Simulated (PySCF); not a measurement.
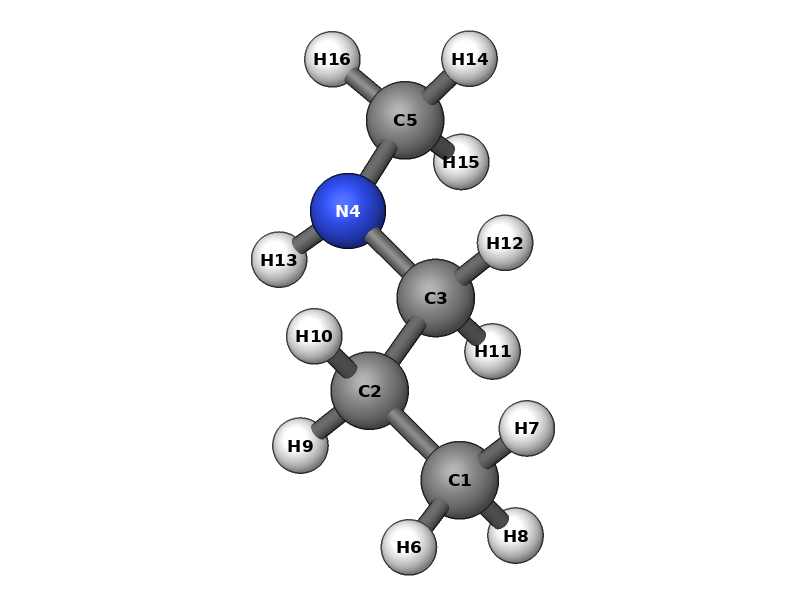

Computed geometry: PBE0-D3(BJ)/def2-SVP optimisation. No frequency run is at hand to confirm it as a minimum. Level of theory: GIAO PBE0/pcSseg-1 NMR shielding, non-relativistic, gas phase (PySCF 2.14.0). Principal shieldings σ11 ≤ σ22 ≤ σ33, span Ω = σ33 − σ11, skew κ = 3(σiso − σ22)/Ω.

Give the shielding tensors of the N atoms.

```json
{"atom": "N4", "σ11": "178.2", "σ22": "220.2", "σ33": "259.5", "σiso": "219.3", "Ω": "81.3", "κ": "−0.03"}
```

Shieldings and span in ppm.

Run time: the PBE0/pcSseg-1 NMR shielding run behind this (16 atoms in its input) took 13 s of wall time on one thread of Intel Xeon at 2.3 GHz, with a peak memory of 0.83 GiB. The host was shared with other jobs.
